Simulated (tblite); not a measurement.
**C₄H₁₂S₃Si: geometry relaxation**

C₄H₁₂S₃Si, SMILES CS[Si](C)(SC)SC, computed with GFN2-xTB geometry optimisation, gas phase (tblite 0.8.0).

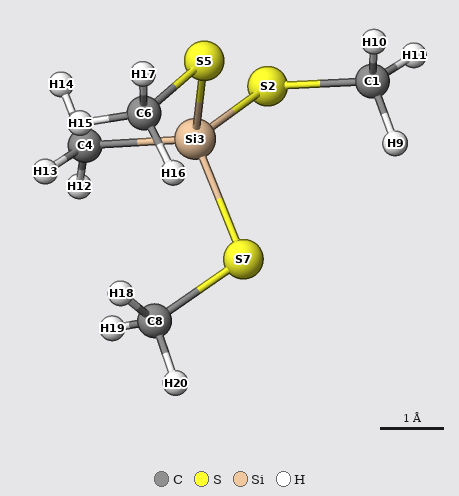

*The structure as given in the input (ball-and-stick view, seen at a tilt; atoms are numbered from 1 in the order of the input).*

## The input
```
{"job": {"xc": "GFN2-xTB", "basis": "xTB", "kind": "relax"}, "charge": 0, "multiplicity": 1}
C      3.248400    -1.280800     0.333400
S      2.203800    -1.213200    -1.155600
Si     0.444200    -0.199300    -0.514300
C     -0.705900    -0.020300    -1.959000
S      0.986900     1.735400     0.223100
C     -0.559000     2.471100     0.787000
S     -0.464300    -1.316200     1.062300
C     -2.233200    -1.081200     0.858600
H      2.749100    -1.832400     1.138900
H      3.484100    -0.273100     0.687000
H      4.170800    -1.796000     0.093200
H     -1.009600    -1.008500    -2.339600
H     -1.624500     0.513200    -1.673900
H     -0.231000     0.519700    -2.776300
H     -1.298500     2.515400    -0.011500
H     -0.963600     1.914000     1.648600
H     -0.359200     3.499300     1.123700
H     -2.505000    -0.031200     0.886800
H     -2.577100    -1.511700    -0.087400
H     -2.761600    -1.593400     1.672000
```

The first line tells a small driver script what to run in tblite; the rest is the geometry in Å.

Launch command:
```bash
OMP_NUM_THREADS=1 python <driver script> task.json out
```

## Log
```
step      E/eV     max force
  0    -712.62924    1.239
  1    -712.69881    0.658
  2    -712.72505    0.372
  3    -712.73625    0.217
  4    -712.74214    0.132
  5    -712.74401    0.108
  6    -712.74551    0.091
  7    -712.74700    0.077
  8    -712.74849    0.115
  9    -712.74999    0.131
 10    -712.75182    0.116
 11    -712.75402    0.128
 12    -712.75605    0.096
 13    -712.75734    0.097
 14    -712.75807    0.068
 15    -712.75865    0.054
 16    -712.75933    0.068
 17    -712.76011    0.073
 18    -712.76080    0.065
 19    -712.76135    0.058
 20    -712.76188    0.060
 21    -712.76255    0.066
 22    -712.76334    0.079
 23    -712.76400    0.072
 24    -712.76442    0.045
 25    -712.76473    0.044
 26    -712.76510    0.064
 27    -712.76558    0.063
 28    -712.76604    0.054
 29    -712.76638    0.040
 30    -712.76667    0.039
 31    -712.76667    0.039
 32    -712.76683    0.037
 33    -712.76729    0.048
 34    -712.76743    0.048
 35    -712.76778    0.034
 36    -712.76799    0.035
 37    -712.76832    0.053
 38    -712.76871    0.059
 39    -712.76920    0.048
 40    -712.76956    0.033
 41    -712.76980    0.037
 42    -712.77001    0.047
 43    -712.77031    0.049
 44    -712.77066    0.042
 45    -712.77098    0.047
 46    -712.77126    0.053
 47    -712.77160    0.065
 48    -712.77206    0.077
 49    -712.77262    0.065
 50    -712.77315    0.050
 51    -712.77356    0.053
 52    -712.77390    0.048
 53    -712.77427    0.058
 54    -712.77465    0.061
 55    -712.77500    0.056
 56    -712.77534    0.059
 57    -712.77570    0.053
 58    -712.77613    0.061
 59    -712.77665    0.076
 60    -712.77725    0.072
 61    -712.77790    0.065
 62    -712.77854    0.059
 63    -712.77909    0.056
 64    -712.77956    0.059
 65    -712.78002    0.060
 66    -712.78048    0.062
 67    -712.78089    0.063
 68    -712.78113    0.040
 69    -712.78135    0.037
 70    -712.78146    0.030
 71    -712.78155    0.027
 72    -712.78166    0.026
 73    -712.78179    0.024
 74    -712.78191    0.028
 75    -712.78203    0.027
 76    -712.78219    0.041
 77    -712.78241    0.054
 78    -712.78268    0.048
 79    -712.78294    0.031
 80    -712.78316    0.030
 81    -712.78333    0.040
 82    -712.78347    0.038
 83    -712.78357    0.023
 84    -712.78363    0.016
 85    -712.78368    0.020
 86    -712.78374    0.027
 87    -712.78384    0.033
 88    -712.78399    0.037
 89    -712.78413    0.030
 90    -712.78423    0.020
 91    -712.78430    0.021
 92    -712.78435    0.015
 93    -712.78440    0.016
 94    -712.78442    0.009
 95    -712.78443    0.007
 96    -712.78443    0.006
 97    -712.78444    0.009
 98    -712.78445    0.011
 99    -712.78447    0.010
100    -712.78448    0.007
101    -712.78450    0.008
102    -712.78451    0.008
103    -712.78453    0.012
104    -712.78456    0.013
105    -712.78457    0.009
106    -712.78458    0.008
107    -712.78459    0.008
108    -712.78460    0.011
109    -712.78462    0.010
110    -712.78462    0.006
111    -712.78463    0.006
112    -712.78464    0.007
113    -712.78465    0.012
114    -712.78467    0.015
115    -712.78470    0.011
116    -712.78472    0.013
117    -712.78474    0.012
118    -712.78478    0.018
119    -712.78481    0.022
120    -712.78485    0.017
121    -712.78487    0.009
122    -712.78488    0.009
123    -712.78490    0.011
124    -712.78492    0.012
125    -712.78493    0.008
126    -712.78494    0.005
127    -712.78494    0.006
128    -712.78495    0.010
129    -712.78496    0.011
130    -712.78497    0.009
131    -712.78498    0.004
132    -712.78498    0.004
```

## Trajectory as extended XYZ (Å, eV, eV/Å), 12 frames, from step=0 to step=132
```
20
Properties=species:S:1:pos:R:3:forces:R:3 step=0 energy=-712.62924
C     3.2484   -1.2808    0.3334   -0.0920   0.1290   0.6700
S     2.2038   -1.2132   -1.1556    0.4100  -0.1590  -0.0630
Si    0.4442   -0.1993   -0.5143    0.2440   0.0790   0.3680
C    -0.7059   -0.0203   -1.9590   -0.9300  -0.2430  -0.7820
S     0.9869    1.7354    0.2231    0.5840   0.5230   0.0700
C    -0.5590    2.4711    0.7870   -0.6920   0.2640   0.6320
S    -0.4643   -1.3162    1.0623    0.1100  -0.5400   0.7110
C    -2.2332   -1.0812    0.8586   -0.9340  -0.0950  -0.2610
H     2.7491   -1.8324    1.1389   -0.0470   0.1410  -0.3200
H     3.4841   -0.2731    0.6870   -0.1330  -0.1420  -0.2080
H     4.1708   -1.7960    0.0932   -0.0340  -0.0150  -0.2620
H    -1.0096   -1.0085   -2.3396    0.1210   0.4300   0.0860
H    -1.6245    0.5132   -1.6739    0.3530  -0.1500  -0.1620
H    -0.2310    0.5197   -2.7763   -0.0980  -0.0500   0.0860
H    -1.2985    2.5154   -0.0115    0.1250  -0.0960   0.0010
H    -0.9636    1.9140    1.6486    0.2140   0.1220  -0.3990
H    -0.3592    3.4993    1.1237    0.1410  -0.4420  -0.2000
H    -2.5050   -0.0312    0.8868    0.0960   0.0900   0.0280
H    -2.5771   -1.5117   -0.0874    0.1750   0.0580   0.1620
H    -2.7616   -1.5934    1.6720    0.3860   0.0960  -0.1540
20
Properties=species:S:1:pos:R:3:forces:R:3 step=12 energy=-712.75605
C     3.2239   -1.2623    0.3468   -0.0240   0.0120  -0.0070
S     2.2030   -1.1850   -1.1568    0.0260  -0.0260  -0.0540
Si    0.4322   -0.1816   -0.4670    0.0720  -0.0420  -0.0010
C    -0.7266   -0.0342   -1.9615    0.0050   0.0160   0.0030
S     1.0408    1.7813    0.2295   -0.0380   0.0150   0.0200
C    -0.5528    2.4644    0.7978    0.0480  -0.0500  -0.0280
S    -0.4657   -1.3423    1.1419   -0.0700   0.0490  -0.0160
C    -2.2494   -1.0814    0.8524    0.0600   0.0150   0.0020
H     2.6959   -1.8154    1.1149   -0.0470  -0.0140   0.0320
H     3.4529   -0.2568    0.6799   -0.0170   0.0550   0.0110
H     4.1364   -1.7810    0.0726   -0.0140  -0.0040  -0.0210
H    -1.0086   -1.0044   -2.3519    0.0040  -0.0910   0.0290
H    -1.6327    0.5045   -1.7113   -0.0810   0.0410   0.0270
H    -0.2303    0.5037   -2.7607    0.0540   0.0440  -0.0290
H    -1.2597    2.4741   -0.0241   -0.0210   0.0140  -0.0280
H    -0.9267    1.8722    1.6251   -0.0010  -0.0300   0.0490
H    -0.3564    3.4781    1.1276    0.0220   0.0030   0.0070
H    -2.4780   -0.0222    0.8805   -0.0190   0.0240   0.0110
H    -2.5412   -1.5099   -0.0996    0.0350  -0.0240  -0.0140
H    -2.7621   -1.5910    1.6609    0.0040  -0.0080   0.0070
20
Properties=species:S:1:pos:R:3:forces:R:3 step=24 energy=-712.76442
C     3.1858   -1.2458    0.3387    0.0000   0.0030   0.0230
S     2.1987   -1.1883   -1.1864    0.0070  -0.0200   0.0080
Si    0.4458   -0.1780   -0.4707   -0.0020   0.0000  -0.0110
C    -0.7264   -0.0369   -1.9538   -0.0080  -0.0060  -0.0090
S     1.0636    1.7774    0.2267   -0.0080   0.0070  -0.0140
C    -0.5340    2.4348    0.8012   -0.0160   0.0160   0.0190
S    -0.4541   -1.2889    1.1726   -0.0180   0.0360  -0.0210
C    -2.2335   -1.0675    0.8467   -0.0240  -0.0050  -0.0060
H     2.6369   -1.7910    1.1000    0.0020  -0.0120   0.0040
H     3.3984   -0.2342    0.6689    0.0020   0.0090  -0.0120
H     4.1066   -1.7634    0.0918   -0.0090   0.0020   0.0100
H    -0.9926   -1.0216   -2.3248   -0.0160   0.0170  -0.0180
H    -1.6399    0.4966   -1.7090    0.0090  -0.0140   0.0070
H    -0.2285    0.4985   -2.7565   -0.0170  -0.0130  -0.0070
H    -1.2466    2.4519   -0.0179    0.0300   0.0100  -0.0050
H    -0.9071    1.8334    1.6248    0.0410  -0.0080   0.0060
H    -0.3377    3.4460    1.1403   -0.0250   0.0020   0.0190
H    -2.4984   -0.0151    0.8678    0.0310  -0.0080   0.0060
H    -2.4937   -1.5073   -0.1099    0.0210  -0.0130   0.0070
H    -2.7485   -1.5897    1.6465    0.0020  -0.0040  -0.0080
20
Properties=species:S:1:pos:R:3:forces:R:3 step=36 energy=-712.76799
C     3.1733   -1.2424    0.3455    0.0020   0.0060   0.0170
S     2.1963   -1.2052   -1.1868   -0.0150   0.0040   0.0200
Si    0.4509   -0.1713   -0.4841    0.0000   0.0040   0.0010
C    -0.7322   -0.0410   -1.9598   -0.0080   0.0040  -0.0060
S     1.0730    1.7887    0.2053   -0.0220  -0.0010  -0.0230
C    -0.5218    2.4290    0.8088   -0.0140   0.0050   0.0100
S    -0.4461   -1.2560    1.1797   -0.0180   0.0250  -0.0160
C    -2.2262   -1.0651    0.8412   -0.0270  -0.0040  -0.0070
H     2.6221   -1.7806    1.1101    0.0020  -0.0190  -0.0010
H     3.3777   -0.2260    0.6654    0.0140   0.0120  -0.0110
H     4.0980   -1.7580    0.1093   -0.0050   0.0000   0.0170
H    -1.0019   -1.0256   -2.3279   -0.0020   0.0050  -0.0090
H    -1.6439    0.4905   -1.7061   -0.0090  -0.0010   0.0090
H    -0.2458    0.4952   -2.7685   -0.0020  -0.0100  -0.0110
H    -1.2404    2.4517   -0.0045    0.0080   0.0080  -0.0030
H    -0.8803    1.8111    1.6262    0.0290  -0.0160   0.0070
H    -0.3371    3.4371    1.1631    0.0140  -0.0030   0.0070
H    -2.5070   -0.0171    0.8581    0.0250   0.0060  -0.0020
H    -2.4720   -1.5123   -0.1153    0.0150  -0.0120  -0.0100
H    -2.7415   -1.5922    1.6372    0.0120  -0.0130   0.0100
20
Properties=species:S:1:pos:R:3:forces:R:3 step=48 energy=-712.77206
C     3.1747   -1.2402    0.3690   -0.0070   0.0070   0.0090
S     2.1920   -1.2178   -1.1611    0.0190  -0.0130  -0.0470
Si    0.4422   -0.1607   -0.5058    0.0200  -0.0250   0.0250
C    -0.7503   -0.0450   -1.9761   -0.0050  -0.0020  -0.0070
S     1.0641    1.8168    0.1278   -0.0230   0.0120   0.0140
C    -0.5057    2.4309    0.8200    0.0070  -0.0070   0.0040
S    -0.4431   -1.2206    1.1807   -0.0590   0.0270  -0.0410
C    -2.2268   -1.0724    0.8292    0.0140   0.0070   0.0070
H     2.6286   -1.7715    1.1414   -0.0250  -0.0010   0.0100
H     3.3876   -0.2220    0.6758   -0.0100   0.0270   0.0000
H     4.0969   -1.7611    0.1354   -0.0040  -0.0060  -0.0110
H    -1.0268   -1.0266   -2.3448    0.0070  -0.0340   0.0130
H    -1.6586    0.4877   -1.7137   -0.0230   0.0090   0.0130
H    -0.2744    0.4902   -2.7909    0.0250   0.0090  -0.0140
H    -1.2563    2.4781    0.0370    0.0020   0.0050   0.0100
H    -0.8239    1.7797    1.6285    0.0100  -0.0030   0.0010
H    -0.3107    3.4267    1.2030    0.0160  -0.0120  -0.0010
H    -2.5174   -0.0266    0.8356   -0.0190  -0.0220  -0.0050
H    -2.4635   -1.5335   -0.1241    0.0440   0.0070   0.0250
H    -2.7338   -1.6013    1.6301    0.0110   0.0140  -0.0070
20
Properties=species:S:1:pos:R:3:forces:R:3 step=60 energy=-712.77725
C     3.1515   -1.2241    0.3849   -0.0060   0.0050   0.0020
S     2.1930   -1.2275   -1.1630    0.0410  -0.0240  -0.0070
Si    0.4469   -0.1497   -0.5362   -0.0340   0.0050  -0.0450
C    -0.7609   -0.0648   -1.9947   -0.0270  -0.0060  -0.0290
S     1.0531    1.8449    0.0368    0.0130   0.0620   0.0350
C    -0.4723    2.4208    0.8495    0.0080   0.0110   0.0090
S    -0.4436   -1.1289    1.1894   -0.0280  -0.0150   0.0510
C    -2.2240   -1.0699    0.8099   -0.0110  -0.0090  -0.0010
H     2.5855   -1.7330    1.1592   -0.0120   0.0190   0.0010
H     3.3675   -0.1995    0.6700   -0.0130   0.0010   0.0040
H     4.0740   -1.7587    0.1839   -0.0230   0.0030  -0.0260
H    -1.0382   -1.0533   -2.3452    0.0040  -0.0170   0.0040
H    -1.6673    0.4682   -1.7230   -0.0050  -0.0060  -0.0090
H    -0.3012    0.4633   -2.8242    0.0170  -0.0100   0.0110
H    -1.2722    2.5122    0.1200    0.0350  -0.0110   0.0010
H    -0.7449    1.7307    1.6426    0.0180   0.0000  -0.0070
H    -0.2434    3.3946    1.2678   -0.0130   0.0050   0.0140
H    -2.5765   -0.0435    0.7842    0.0400   0.0030  -0.0050
H    -2.4184   -1.5681   -0.1329    0.0070  -0.0090  -0.0060
H    -2.7137   -1.6031    1.6179   -0.0090  -0.0070   0.0030
20
Properties=species:S:1:pos:R:3:forces:R:3 step=72 energy=-712.78166
C     3.1147   -1.2011    0.3894    0.0020  -0.0010  -0.0010
S     2.1762   -1.2233   -1.1690   -0.0120   0.0020   0.0070
Si    0.4355   -0.1270   -0.5520    0.0240   0.0070   0.0060
C    -0.7728   -0.0881   -2.0116   -0.0030  -0.0010  -0.0070
S     1.0632    1.8721    0.0006   -0.0160  -0.0150   0.0050
C    -0.4323    2.4180    0.8838    0.0010   0.0090   0.0060
S    -0.4444   -1.0644    1.2089    0.0180  -0.0160   0.0000
C    -2.2162   -1.0747    0.7947   -0.0070  -0.0050  -0.0030
H     2.5316   -1.6863    1.1661   -0.0010   0.0050   0.0030
H     3.3395   -0.1742    0.6591   -0.0010   0.0020  -0.0060
H     4.0308   -1.7516    0.2062    0.0050  -0.0040   0.0020
H    -1.0341   -1.0894   -2.3365   -0.0010  -0.0180  -0.0030
H    -1.6870    0.4412   -1.7626   -0.0120   0.0080   0.0010
H    -0.3088    0.4210   -2.8497    0.0050   0.0020  -0.0160
H    -1.2514    2.5276    0.1795   -0.0010   0.0040   0.0110
H    -0.6747    1.6956    1.6576   -0.0060   0.0110   0.0030
H    -0.2000    3.3773    1.3319    0.0110   0.0120   0.0010
H    -2.5919   -0.0585    0.7348    0.0010   0.0080  -0.0100
H    -2.3728   -1.6024   -0.1387   -0.0090  -0.0080  -0.0120
H    -2.7101   -1.6012    1.6044    0.0000  -0.0020   0.0120
20
Properties=species:S:1:pos:R:3:forces:R:3 step=84 energy=-712.78363
C     3.0949   -1.1859    0.3952    0.0070   0.0030   0.0030
S     2.1648   -1.2299   -1.1673    0.0040   0.0130  -0.0090
Si    0.4270   -0.1179   -0.5712   -0.0100  -0.0010   0.0110
C    -0.7804   -0.1087   -2.0334    0.0000  -0.0040   0.0000
S     1.0503    1.8830   -0.0196    0.0010  -0.0010  -0.0070
C    -0.4076    2.4347    0.9222    0.0000   0.0040   0.0030
S    -0.4412   -1.0545    1.1951   -0.0020  -0.0100   0.0040
C    -2.2112   -1.0884    0.7761   -0.0040  -0.0010   0.0040
H     2.5021   -1.6441    1.1809   -0.0080   0.0010  -0.0010
H     3.3305   -0.1555    0.6406    0.0080   0.0070   0.0040
H     4.0050   -1.7520    0.2317    0.0070  -0.0050  -0.0050
H    -1.0360   -1.1196   -2.3339   -0.0050  -0.0030  -0.0070
H    -1.6979    0.4218   -1.7974    0.0030   0.0020   0.0030
H    -0.3195    0.3821   -2.8845    0.0080   0.0000   0.0040
H    -1.2486    2.5696    0.2493   -0.0030  -0.0030  -0.0040
H    -0.6373    1.7061    1.6938    0.0030  -0.0070  -0.0010
H    -0.1434    3.3834    1.3757    0.0120   0.0060   0.0000
H    -2.5906   -0.0759    0.6840   -0.0080   0.0010  -0.0050
H    -2.3631   -1.6450   -0.1416   -0.0020  -0.0030   0.0000
H    -2.7029   -1.5927    1.6013   -0.0100   0.0020   0.0030
20
Properties=species:S:1:pos:R:3:forces:R:3 step=96 energy=-712.78443
C     3.0923   -1.1731    0.3974    0.0010   0.0000  -0.0020
S     2.1689   -1.2119   -1.1701    0.0000  -0.0010   0.0040
Si    0.4172   -0.1212   -0.5736    0.0030   0.0010  -0.0040
C    -0.7842   -0.1215   -2.0407    0.0010   0.0010   0.0000
S     1.0393    1.8846   -0.0400    0.0050   0.0030   0.0020
C    -0.3927    2.4418    0.9376   -0.0020  -0.0010   0.0030
S    -0.4493   -1.0573    1.1936   -0.0020   0.0000  -0.0010
C    -2.2182   -1.0976    0.7694   -0.0020   0.0010  -0.0010
H     2.4878   -1.6193    1.1812    0.0040   0.0020  -0.0020
H     3.3420   -0.1451    0.6401    0.0020  -0.0020  -0.0030
H     3.9946   -1.7538    0.2403    0.0010   0.0020   0.0010
H    -1.0433   -1.1324   -2.3385    0.0000   0.0010   0.0040
H    -1.7000    0.4153   -1.8125    0.0010  -0.0010  -0.0020
H    -0.3146    0.3630   -2.8907   -0.0020  -0.0010   0.0000
H    -1.2471    2.5903    0.2846   -0.0010  -0.0020  -0.0030
H    -0.6125    1.7084    1.7075    0.0000  -0.0050   0.0010
H    -0.1078    3.3839    1.3926    0.0010   0.0010   0.0000
H    -2.5967   -0.0869    0.6555   -0.0030   0.0000   0.0000
H    -2.3664   -1.6712   -0.1386   -0.0030  -0.0040   0.0030
H    -2.7143   -1.5854    1.6019   -0.0020   0.0020  -0.0010
20
Properties=species:S:1:pos:R:3:forces:R:3 step=108 energy=-712.78460
C     3.0958   -1.1690    0.3956   -0.0010   0.0000  -0.0030
S     2.1683   -1.2112   -1.1695    0.0010  -0.0030   0.0050
Si    0.4170   -0.1187   -0.5740    0.0060  -0.0010   0.0090
C    -0.7832   -0.1220   -2.0414    0.0000  -0.0010  -0.0010
S     1.0439    1.8846   -0.0352   -0.0030  -0.0060   0.0000
C    -0.3888    2.4404    0.9419   -0.0010   0.0000   0.0020
S    -0.4564   -1.0561    1.1903   -0.0020   0.0020   0.0000
C    -2.2260   -1.0988    0.7671    0.0040   0.0020   0.0000
H     2.4919   -1.6111    1.1822    0.0040   0.0030   0.0000
H     3.3488   -0.1408    0.6338   -0.0010  -0.0020  -0.0020
H     3.9965   -1.7525    0.2389   -0.0020   0.0020  -0.0020
H    -1.0424   -1.1347   -2.3324   -0.0050  -0.0060  -0.0030
H    -1.6987    0.4161   -1.8165   -0.0040   0.0040   0.0010
H    -0.3138    0.3564   -2.8947    0.0040   0.0040  -0.0030
H    -1.2426    2.5885    0.2879   -0.0010   0.0000   0.0000
H    -0.6087    1.7063    1.7110   -0.0010  -0.0040   0.0010
H    -0.1049    3.3823    1.3978    0.0010   0.0030  -0.0010
H    -2.6043   -0.0892    0.6440   -0.0010   0.0000  -0.0020
H    -2.3760   -1.6817   -0.1348    0.0010   0.0000   0.0020
H    -2.7214   -1.5782    1.6051    0.0000   0.0030  -0.0030
20
Properties=species:S:1:pos:R:3:forces:R:3 step=120 energy=-712.78485
C     3.1044   -1.1607    0.3911    0.0010  -0.0010   0.0000
S     2.1601   -1.2243   -1.1631    0.0090  -0.0050   0.0030
Si    0.4129   -0.1249   -0.5703   -0.0020   0.0000   0.0170
C    -0.7835   -0.1241   -2.0413    0.0030   0.0020   0.0010
S     1.0463    1.8748   -0.0257   -0.0030  -0.0020  -0.0090
C    -0.3861    2.4340    0.9499    0.0010  -0.0010   0.0000
S    -0.4690   -1.0510    1.1955    0.0020  -0.0030   0.0000
C    -2.2356   -1.0966    0.7614    0.0040   0.0000   0.0000
H     2.5107   -1.5930    1.1907   -0.0040   0.0020  -0.0010
H     3.3604   -0.1297    0.6137   -0.0060   0.0020  -0.0060
H     4.0034   -1.7458    0.2315    0.0020  -0.0010  -0.0030
H    -1.0530   -1.1345   -2.3311    0.0020  -0.0060   0.0060
H    -1.6943    0.4242   -1.8215   -0.0020   0.0050   0.0000
H    -0.3055    0.3466   -2.8941    0.0000   0.0070  -0.0060
H    -1.2391    2.5844    0.2953    0.0000   0.0030  -0.0030
H    -0.6089    1.6998    1.7181    0.0010  -0.0020   0.0020
H    -0.0997    3.3751    1.4060   -0.0020   0.0000   0.0010
H    -2.6106   -0.0892    0.6142    0.0010   0.0040   0.0010
H    -2.3802   -1.6976   -0.1293   -0.0040  -0.0040   0.0000
H    -2.7379   -1.5568    1.6059   -0.0040  -0.0010  -0.0040
20
Properties=species:S:1:pos:R:3:forces:R:3 step=132 energy=-712.78498
C     3.1109   -1.1573    0.3868    0.0010   0.0010   0.0020
S     2.1555   -1.2360   -1.1596   -0.0010   0.0020   0.0030
Si    0.4121   -0.1314   -0.5630    0.0000   0.0000  -0.0020
C    -0.7809   -0.1222   -2.0368   -0.0010   0.0000   0.0010
S     1.0473    1.8682   -0.0207   -0.0020   0.0010   0.0000
C    -0.3874    2.4300    0.9504    0.0000  -0.0010   0.0000
S    -0.4765   -1.0570    1.1995    0.0010  -0.0010   0.0000
C    -2.2417   -1.0954    0.7589    0.0010   0.0000  -0.0020
H     2.5242   -1.5845    1.1942    0.0000  -0.0010  -0.0010
H     3.3641   -0.1233    0.5984   -0.0010   0.0020  -0.0020
H     4.0108   -1.7405    0.2251    0.0000   0.0000   0.0010
H    -1.0564   -1.1315   -2.3253    0.0000   0.0020  -0.0010
H    -1.6884    0.4327   -1.8193    0.0000  -0.0010   0.0010
H    -0.2986    0.3453   -2.8893   -0.0010  -0.0020   0.0010
H    -1.2385    2.5811    0.2934    0.0030   0.0000  -0.0020
H    -0.6129    1.6964    1.7186    0.0000   0.0010   0.0010
H    -0.1018    3.3713    1.4068    0.0020  -0.0020   0.0000
H    -2.6090   -0.0866    0.6010   -0.0010  -0.0010   0.0010
H    -2.3865   -1.7037   -0.1269   -0.0020   0.0010  -0.0010
H    -2.7515   -1.5449    1.6047    0.0010   0.0010  -0.0010
```

## Key numbers

| quantity | value |
| --- | --- |
| outcome | converged |
| total energy | −712.7850 eV |
| hardware | 1 CPU thread, shared host |
| wall time | 1.4 s |
| peak memory | 0.19 GiB |

Hardware: one thread of Intel Xeon 6975P-C. The machine was shared with other jobs.
